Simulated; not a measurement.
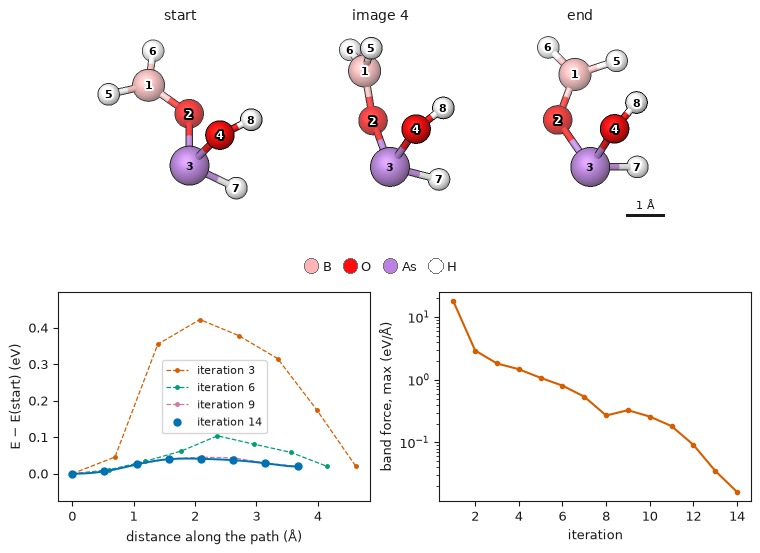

NEB run on BAsH4O2. Images are numbered from 0 (start) to 7 (end). The plot follows the band through its iterations. Style: ball-and-stick. Shown from a free direction.

Level of theory: RKS BHLYP/def2-SVP. Set-up: 6 movable images; no climbing image; force threshold 0.03 eV/Å; iteration limit 60; starting path through a guess of the saddle point.

Q: Judge this run.

A: The run is converged, with reservations. The band converged in 14 iterations. The largest component of the band force went from 18 to 0.016 eV/Å. No image climbed, so unless symmetry puts the highest image on the saddle point, the true maximum along this path can be higher. So low a barrier is close to what the force threshold can resolve. The first iteration put the highest image at 4.079 eV. The energy climbs by 0.041 eV to image 4 and then falls by 0.021 eV, so the end point sits at +0.020 eV.

The run took 5.2 min on 2 threads of Arm Neoverse N1, on a shared host, peak memory 0.2 GiB.
